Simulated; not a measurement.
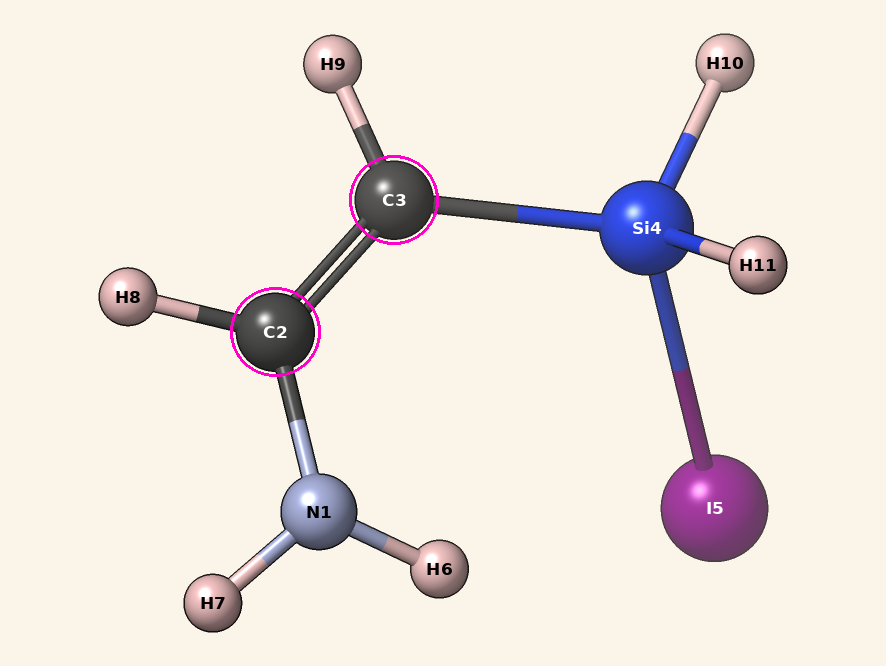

Atoms fade into the background with distance from the viewer. Circles mark the stereogenic atoms. Computed geometry: PBE0-D4/def2-TZVP optimisation. No frequency run is at hand to confirm it as a minimum.

> Give the R/S and E/Z labels.

C2=C3: Z.

> Give a SMILES with the stereochemistry.

N/C=C\[SiH2]I

The PBE0-D4/def2-TZVP relaxation behind this (11 atoms in its input) took 45 s of wall time on 4 threads of Arm Neoverse V1. The host was shared with other jobs. The program was a development build.
